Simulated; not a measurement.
## Geometry relaxation of BH3Cl2O

The run: geometry relaxation of BH3Cl2O. Method and program: RKS PBE/def2-SVP.

The input holds or restrains some coordinates. It belongs to a series of runs on one base structure; here: pulled along the bonds that form and break, towards end A.

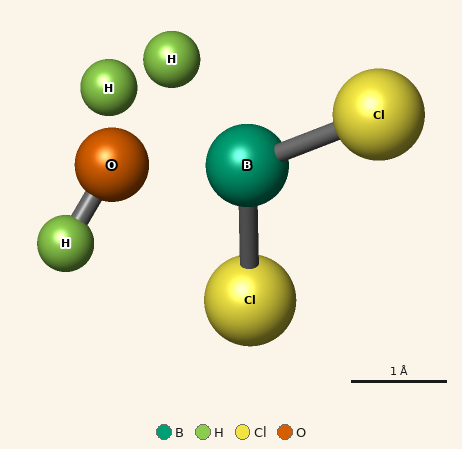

Figure 1. The structure as given in the input (ball-and-stick view, seen at a tilt). Bond lengths as drawn: B–Cl 1.72 to 1.74 Å and H–O 0.96 Å.

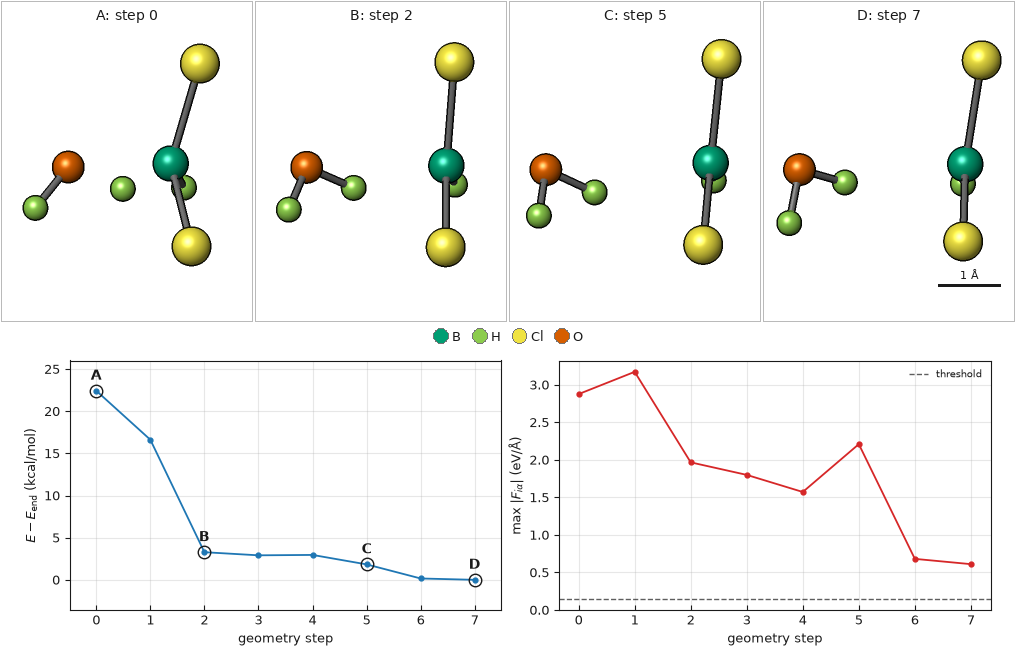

Figure 2. Frames of the restrained relaxation (ball-and-stick view, seen at a tilt) above the curves, on which the letters mark them (the first geometry is step 0 here and step 1 in the log).

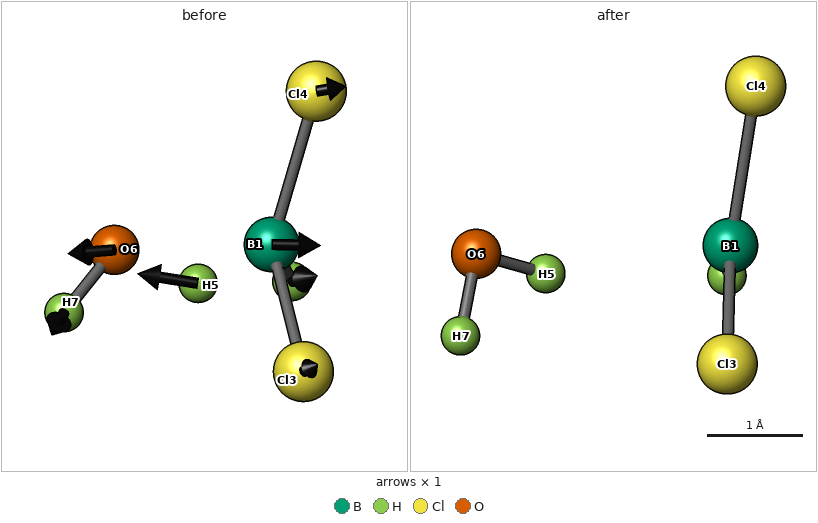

Figure 3. Before (left) and after (right) the restrained relaxation, at one scale (ball-and-stick view, seen at a tilt). The black arrows give the displacements, at true length. H5 moves most after the best rigid fit: 0.65 Å. Largest moves by element: H 0.65 Å, O 0.55 Å, B 0.53 Å, Cl 0.33 Å. Distances before and after: B1–H2 1.515 → 1.178 Å, H5–O6 1.281 → 0.975 Å, B1–Cl4 1.722 → 1.748 Å, O6–H7 0.962 → 0.976 Å. New bonds form: B1–H2 (1.51 → 1.18 Å), H5–O6 (1.28 → 0.98 Å). Among the angles that change: H2–B1–Cl3 111.1° → 119.1°, H2–B1–Cl4 114.2° → 119.3°. Over 7 geometry steps the energy falls by 22.4 kcal/mol. Largest force component: 2.9 eV/Å at the start, 0.61 eV/Å at the end. (Atoms are counted from 1 in the order of the input.)

The input and output of the run follow.

## Input
```yaml
crystal:
  periodic: [false, false, false]
  atoms:
    - { symbol: B, position_ang: [-0.5537, -0.1324, -0.253] }
    - { symbol: H, position_ang: [0.0948, -1.2752, 0.5007] }
    - { symbol: Cl, position_ang: [-0.1964, -0.2208, -1.9577] }
    - { symbol: Cl, position_ang: [-2.1092, 0.309, 0.3387] }
    - { symbol: H, position_ang: [0.7126, -0.5489, 0.7567] }
    - { symbol: O, position_ang: [0.7103, 0.7227, 0.6019] }
    - { symbol: H, position_ang: [1.3416, 1.1457, 0.0127] }
basis:
  gaussian: { orbitals: def2-SVP }
hamiltonian:
  xc: pbe
relax:
  f_tol: 0.15
  max_steps: 25
  restrain:
    - { distance: [0, 5], at: 2.8, k: 30.0 }
    - { distance: [4, 1], at: 1.92, k: 30.0 }
    - { distance: [0, 1], at: 1.15, k: 30.0 }
    - { distance: [4, 5], at: 0.97, k: 30.0 }
```

Launched with:
```bash
dft run input.yaml --threads 2 --pin off --max-ram 3072MiB --backend cpu --events-out ev --progress --plain --runs-dir out
```

## The program's output
```
The last accepted step is kept in [file] (removed where the run ends without a failure and the disk answers)
Engine: dft, x86_64-unknown-linux-gnu
Functional definition: PBE
  parameter kappa = 0.804
  parameter beta = 0.06672455060314922
  exchange = pbe_x(kappa = kappa, mu = beta*pi^2/3)
  correlation = pbe_c(beta = beta)
861 factors; their error is unknown
mean field evaluation 1: about -27790.3181 eV, gradient 4.9e1 eV
mean field evaluation 2: about -27762.9213 eV, gradient 1.2e2 eV
mean field evaluation 4: about -27794.6529 eV, gradient 8.5e0 eV
mean field evaluation 8: about -27794.8049 eV, gradient 1.4e-1 eV
mean field evaluation 16: about -27794.8050 eV, gradient 4.0e-5 eV
mean field -27794.80497048 eV, -1021.4402426697 hartree, gradient 4.0e-5 eV, S^2 0.000000; 0 other end points of the search recorded, 0 dependent functions left out
the calculation of the forces begins
reference -27794.80499740 eV, -1021.4402436590 hartree; 25, 25 occupied and 54, 54 virtual orbitals, 861 factors
relax step   1: F+E_penalty+E_count = -27794.80497048 eV  Δ(F+E_penalty+E_count) = +0.000e0 eV  max|allowed force component| = 2.876e0 eV/Å  E_restraint = 33.05862579 eV  max|allowed force component, restraints' pulls added| = 3.100e1 eV/Å  Δτ_max = 0.0000 Å  (25 SCF iters, accepted)
  distance B 0 - O 5 = 1.7492 Å
  distance H 4 - H 1 = 0.9873 Å
  distance B 0 - H 1 = 1.5148 Å
  distance H 4 - O 5 = 1.2810 Å
these checks for a lower state are left out or cut short: starts, cluster_reference, orbital_swaps, neighbouring_geometries, increment
861 factors; their error is unknown
mean field -27795.05690656 eV, -1021.4495011498 hartree, gradient 1.3e-5 eV, S^2 0.000000; 0 other end points of the search recorded, 0 dependent functions left out
the calculation of the forces begins
reference -27795.05693351 eV, -1021.4495021401 hartree; 25, 25 occupied and 54, 54 virtual orbitals, 861 factors
relax step   2: F+E_penalty+E_count = -27795.05690656 eV  Δ(F+E_penalty+E_count) = -2.519e-1 eV  max|allowed force component| = 3.172e0 eV/Å  E_restraint = 15.03092545 eV  max|allowed force component, restraints' pulls added| = 2.104e1 eV/Å  Δτ_max = 0.1950 Å  (34 SCF iters, accepted)
  distance B 0 - O 5 = 2.0403 Å
  distance H 4 - H 1 = 1.3457 Å
  distance B 0 - H 1 = 1.3959 Å
  distance H 4 - O 5 = 1.1562 Å
these checks for a lower state are left out or cut short: starts, cluster_reference, orbital_swaps, neighbouring_geometries, increment
861 factors; their error is unknown
mean field evaluation 32: about -27795.6355 eV, gradient 2.4e-5 eV
mean field -27795.63545943 eV, -1021.4707625758 hartree, gradient 2.4e-5 eV, S^2 0.000000; 0 other end points of the search recorded, 0 dependent functions left out
the calculation of the forces begins
reference -27795.63548623 eV, -1021.4707635607 hartree; 25, 25 occupied and 54, 54 virtual orbitals, 861 factors
relax step   3: F+E_penalty+E_count = -27795.63545943 eV  Δ(F+E_penalty+E_count) = -5.786e-1 eV  max|allowed force component| = 1.967e0 eV/Å  E_restraint = 4.43897862 eV  max|allowed force component, restraints' pulls added| = 1.018e1 eV/Å  Δτ_max = 0.1950 Å  (31 SCF iters, accepted)
  distance B 0 - O 5 = 2.3535 Å
  distance H 4 - H 1 = 1.6375 Å
  distance B 0 - H 1 = 1.2658 Å
  distance H 4 - O 5 = 1.0279 Å
these checks for a lower state are left out or cut short: starts, cluster_reference, orbital_swaps, neighbouring_geometries, increment
861 factors; their error is unknown
mean field -27795.65152674 eV, -1021.4713530383 hartree, gradient 1.6e-5 eV, S^2 0.000000; 0 other end points of the search recorded, 0 dependent functions left out
the calculation of the forces begins
reference -27795.65155381 eV, -1021.4713540333 hartree; 25, 25 occupied and 54, 54 virtual orbitals, 861 factors
relax step   4: F+E_penalty+E_count = -27795.65152674 eV  Δ(F+E_penalty+E_count) = -1.607e-2 eV  max|allowed force component| = 1.800e0 eV/Å  E_restraint = 0.07855705 eV  max|allowed force component, restraints' pulls added| = 3.450e0 eV/Å  Δτ_max = 0.1995 Å  (31 SCF iters, accepted)
  distance B 0 - O 5 = 2.7326 Å
  distance H 4 - H 1 = 1.9145 Å
  distance B 0 - H 1 = 1.1669 Å
  distance H 4 - O 5 = 0.9507 Å
these checks for a lower state are left out or cut short: starts, cluster_reference, orbital_swaps, neighbouring_geometries, increment
861 factors; their error is unknown
mean field -27795.64950549 eV, -1021.4712787590 hartree, gradient 1.9e-5 eV, S^2 0.000000; 0 other end points of the search recorded, 0 dependent functions left out
the calculation of the forces begins
reference -27795.64953262 eV, -1021.4712797558 hartree; 25, 25 occupied and 54, 54 virtual orbitals, 861 factors
relax step   5: F+E_penalty+E_count = -27795.64950549 eV  Δ(F+E_penalty+E_count) = +2.021e-3 eV  max|allowed force component| = 1.572e0 eV/Å  E_restraint = 0.03185719 eV  max|allowed force component, restraints' pulls added| = 1.484e0 eV/Å  Δτ_max = 0.1937 Å  (31 SCF iters, accepted)
  distance B 0 - O 5 = 2.7923 Å
  distance H 4 - H 1 = 1.9322 Å
  distance B 0 - H 1 = 1.1929 Å
  distance H 4 - O 5 = 0.9786 Å
these checks for a lower state are left out or cut short: starts, cluster_reference, orbital_swaps, neighbouring_geometries, increment
861 factors; their error is unknown
mean field -27795.69820948 eV, -1021.4730685973 hartree, gradient 6.6e-5 eV, S^2 0.000000; 0 other end points of the search recorded, 0 dependent functions left out
the calculation of the forces begins
reference -27795.69823726 eV, -1021.4730696185 hartree; 25, 25 occupied and 54, 54 virtual orbitals, 861 factors
relax step   6: F+E_penalty+E_count = -27795.69820948 eV  Δ(F+E_penalty+E_count) = -4.870e-2 eV  max|allowed force component| = 2.209e0 eV/Å  E_restraint = 0.03284593 eV  max|allowed force component, restraints' pulls added| = 2.113e0 eV/Å  Δτ_max = 0.1234 Å  (30 SCF iters, accepted)
  distance B 0 - O 5 = 2.7880 Å
  distance H 4 - H 1 = 1.9391 Å
  distance B 0 - H 1 = 1.1843 Å
  distance H 4 - O 5 = 0.9924 Å
these checks for a lower state are left out or cut short: starts, cluster_reference, orbital_swaps, neighbouring_geometries, increment
861 factors; their error is unknown
mean field -27795.77064883 eV, -1021.4757306945 hartree, gradient 1.3e-5 eV, S^2 0.000000; 0 other end points of the search recorded, 0 dependent functions left out
the calculation of the forces begins
reference -27795.77067699 eV, -1021.4757317295 hartree; 25, 25 occupied and 54, 54 virtual orbitals, 861 factors
relax step   7: F+E_penalty+E_count = -27795.77064883 eV  Δ(F+E_penalty+E_count) = -7.244e-2 eV  max|allowed force component| = 6.811e-1 eV/Å  E_restraint = 0.01241876 eV  max|allowed force component, restraints' pulls added| = 3.203e-1 eV/Å  Δτ_max = 0.1998 Å  (32 SCF iters, accepted)
  distance B 0 - O 5 = 2.7926 Å
  distance H 4 - H 1 = 1.9250 Å
  distance B 0 - H 1 = 1.1767 Å
  distance H 4 - O 5 = 0.9757 Å
these checks for a lower state are left out or cut short: starts, cluster_reference, orbital_swaps, neighbouring_geometries, increment
861 factors; their error is unknown
mean field evaluation 64: about -27795.8130 eV, gradient 1.2e-1 eV
mean field -27795.77761526 eV, -1021.4759867062 hartree, gradient 1.7e-5 eV, S^2 0.000000; 0 other end points of the search recorded, 0 dependent functions left out
the calculation of the forces begins
reference -27795.77764308 eV, -1021.4759877283 hartree; 25, 25 occupied and 54, 54 virtual orbitals, 861 factors
relax step   8: F+E_penalty+E_count = -27795.77761526 eV  Δ(F+E_penalty+E_count) = -6.966e-3 eV  max|allowed force component| = 6.107e-1 eV/Å  E_restraint = 0.01332784 eV  max|allowed force component, restraints' pulls added| = 7.522e-2 eV/Å  Δτ_max = 0.1096 Å  (26 SCF iters, accepted)
  distance B 0 - O 5 = 2.7934 Å
  distance H 4 - H 1 = 1.9258 Å
  distance B 0 - H 1 = 1.1780 Å
  distance H 4 - O 5 = 0.9752 Å
861 factors; their error is unknown
mean field -27795.77761526 eV, -1021.4759867062 hartree, gradient 1.7e-5 eV, S^2 0.000000; 1 other end points of the search recorded, 0 dependent functions left out
the calculation of the forces begins
reference -27795.77764308 eV, -1021.4759877283 hartree; 25, 25 occupied and 54, 54 virtual orbitals, 861 factors
Total energy: -27795.77764308 eV, -1021.4759877283 hartree
Atom 0 at    -0.867741    -0.528045    -0.402859 Å, force    -0.381581     0.608718    -0.294517 eV/Å
Atom 1 at    -0.222420    -1.272567     0.242867 Å, force     0.395334    -0.610664     0.405774 eV/Å
Atom 2 at    -0.406840    -0.225023    -2.068819 Å, force     0.003358     0.020750    -0.042569 eV/Å
Atom 3 at    -2.356060     0.108360     0.257557 Å, force     0.025864     0.003035    -0.041788 eV/Å
Atom 4 at     1.036937    -0.025457     0.996087 Å, force     0.090755    -0.036893     0.080856 eV/Å
Atom 5 at     1.128959     0.939262     0.886901 Å, force    -0.111746     0.014416    -0.099742 eV/Å
Atom 6 at     1.687165     1.003570     0.088267 Å, force    -0.021984     0.000638    -0.008014 eV/Å
Dipole moment:     0.262676    -0.227694    -0.116351 e Å
```

## Trajectory as extended XYZ (Å, eV, eV/Å), 8 frames, from step=1 to step=8
```
7
Properties=species:S:1:pos:R:3:forces:R:3 step=1 energy=-27794.80497
B    -0.5537   -0.1324   -0.2530    2.8759   0.0969   1.8604
H     0.0948   -1.2752    0.5007   -1.0393  -0.2464  -0.6345
Cl   -0.1964   -0.2208   -1.9577    0.1208  -0.2136  -0.7817
Cl   -2.1092    0.3090    0.3387   -0.9197   0.0649   0.3844
H     0.7126   -0.5489    0.7567   -0.0181   1.1522  -0.4554
O     0.7103    0.7227    0.6019   -1.6076  -1.0332   0.3122
H     1.3416    1.1457    0.0127    0.5882   0.1793  -0.6855
7
Properties=species:S:1:pos:R:3:forces:R:3 step=2 energy=-27795.05691
B    -0.6242   -0.2786   -0.2802    1.7929  -1.3414   1.7873
H    -0.0518   -1.3455    0.4144   -0.9130   1.0998  -0.9447
Cl   -0.1964   -0.2240   -1.9708    0.1294   0.0648  -0.7028
Cl   -2.1229    0.3091    0.3417   -0.7667   0.2513   0.2139
H     0.8123   -0.3846    0.7898    0.5388   3.1722  -0.7024
O     0.8255    0.7682    0.7022   -1.5821  -2.9366   1.1296
H     1.3574    1.1557    0.0029    0.8008  -0.3101  -0.7809
7
Properties=species:S:1:pos:R:3:forces:R:3 step=3 energy=-27795.63546
B    -0.7195   -0.4435   -0.3221    0.7769  -0.5751   0.9466
H    -0.1618   -1.3683    0.3381   -0.5804   0.4402  -0.5697
Cl   -0.1942   -0.2194   -1.9806   -0.0422   0.0434  -0.3714
Cl   -2.1328    0.3156    0.3439   -0.4272   0.0640  -0.0472
H     0.9095   -0.2288    0.8232    0.6854   1.9666  -0.4210
O     0.9330    0.7986    0.8029   -0.4754  -1.2066   0.3705
H     1.3660    1.1459   -0.0053    0.0630  -0.7326   0.0921
7
Properties=species:S:1:pos:R:3:forces:R:3 step=4 energy=-27795.65153
B    -0.8335   -0.5917   -0.3817   -0.1400   1.5089  -0.2929
H    -0.2546   -1.3773    0.2580    0.2973  -1.0472   0.5011
Cl   -0.2107   -0.2187   -1.9960   -0.2736  -0.1442   0.0393
Cl   -2.1577    0.3098    0.3289   -0.0731  -0.3058  -0.2859
H     1.0172   -0.0916    0.8863    0.1628  -1.3075  -0.1100
O     1.0843    0.8562    0.9193    0.3381   1.7996  -1.0993
H     1.3549    1.1133   -0.0148   -0.3116  -0.5036   1.2477
7
Properties=species:S:1:pos:R:3:forces:R:3 step=5 energy=-27795.64951
B    -0.7815   -0.4791   -0.3509   -1.0804   0.1363  -0.7304
H    -0.2655   -1.3649    0.2591    0.3667  -0.1221   0.3724
Cl   -0.3214   -0.2761   -2.0618    0.0408   0.1629   0.5860
Cl   -2.3014    0.2153    0.2399    0.6499  -0.0852  -0.1214
H     1.0236   -0.0773    0.9023    0.2369  -0.0845   0.1665
O     1.2640    0.8672    0.9907   -0.2199   0.2458  -1.5719
H     1.3823    1.1151    0.0207    0.0061  -0.2533   1.2989
7
Properties=species:S:1:pos:R:3:forces:R:3 step=6 energy=-27795.69821
B    -0.8552   -0.5462   -0.3539   -0.4121   0.9348  -0.5772
H    -0.2811   -1.3543    0.2941    0.2110  -0.5099   0.3406
Cl   -0.2648   -0.2180   -2.0082   -0.2292  -0.0910   0.4959
Cl   -2.3306    0.2118    0.2495    0.4250  -0.2699  -0.2251
H     1.0902   -0.0995    0.8466    0.1481   0.5792   0.3110
O     1.1472    0.8853    0.9553    0.5158  -0.3335  -2.2092
H     1.4943    1.1211    0.0165   -0.6585  -0.3098   1.8641
7
Properties=species:S:1:pos:R:3:forces:R:3 step=7 energy=-27795.77065
B    -0.8723   -0.5300   -0.3948   -0.3633   0.6811  -0.6637
H    -0.2278   -1.2612    0.2644    0.3645  -0.6260   0.4167
Cl   -0.4370   -0.2762   -2.0914    0.0480  -0.0419   0.2310
Cl   -2.3560    0.1528    0.2194   -0.0084  -0.0135   0.0828
H     1.1241   -0.0770    0.9541    0.1068   0.0120   0.0271
O     1.1277    0.8984    0.9311   -0.0006   0.0854  -0.3065
H     1.6413    1.0932    0.1172   -0.1469  -0.0971   0.2126
7
Properties=species:S:1:pos:R:3:forces:R:3 step=8 energy=-27795.77761
B    -0.8677   -0.5280   -0.4029   -0.3816   0.6087  -0.2945
H    -0.2224   -1.2726    0.2429    0.3953  -0.6107   0.4058
Cl   -0.4068   -0.2250   -2.0688    0.0034   0.0208  -0.0426
Cl   -2.3561    0.1084    0.2576    0.0259   0.0030  -0.0418
H     1.0369   -0.0255    0.9961    0.0908  -0.0369   0.0809
O     1.1290    0.9393    0.8869   -0.1117   0.0144  -0.0997
H     1.6872    1.0036    0.0883   -0.0220   0.0006  -0.0080
```

## Results in brief

- outcome: converged under the restraints of the input
- total energy: −27795.7776 eV
- mean-field energy: −27795.7776 eV
- largest force (length of the vector) at the end, held atoms and coordinates included: 0.833 eV/Å
- hardware: 2 threads of Intel Xeon (Granite Rapids), 16 GiB of memory available, shared host
- wall time: 5.1 s (CPU time 9.4 s)
- peak memory: 0.16 GiB
